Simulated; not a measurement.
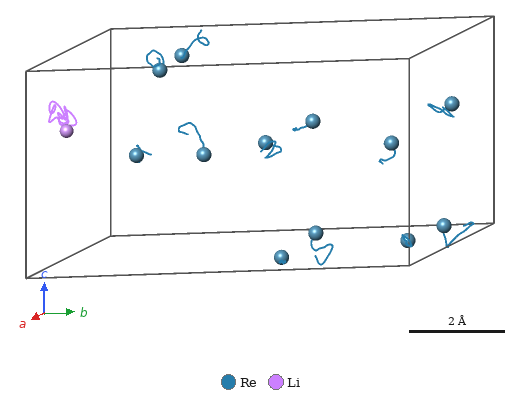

First-principles dynamics of Re with an interstitial Li (13 atoms in the cell), 300 fs long. It starts from the last geometry of an earlier run, with fresh velocities. Lines trace each atom's path, in the colour of its element; spheres stand at the starting positions. Seen slightly off an axis in the simulation cell.

Level of theory: DFT PBEsol, scalar-relativistic, plane waves, PAW. Run with plane-wave cutoff 420 eV; k-point mesh 2 × 2 × 2; Fermi-Dirac smearing 0.15 eV; low-accuracy preset; Nosé-Hoover thermostat (NVT); set temperature 2100 K; time step 1 fs; thermostat time 100.0 fs.

> Describe the motion.

Root-mean-square distances from the starting positions over the second half, with the common drift of all atoms taken out: Li 0.86 Å, Re 0.45 Å. Against the typical shortest distance between atoms in the first frame, about 2.4 Å these are large excursions, but over 300 fs one can't yet tell strong vibration from the start of diffusion.

Limits of the set-up: the k-point mesh is coarse for a cell with partly filled bands; the program's low-accuracy preset was used; the periodic images lie only 4.5 Å apart, so the values are limited by the cell's size.

Run time: the PBEsol dynamics run behind this (13 atoms in its input) needed 18 min of wall time on 2 threads of Intel Xeon Platinum 8488C (Sapphire Rapids), with a peak memory of 0.77 GiB. Command: `dft run input.yaml --threads 2 --pin off --max-ram 5120MiB --backend cpu --events-out ev --progress --plain --runs-dir out`. The host was shared, so the time is rough. The program was a development build.
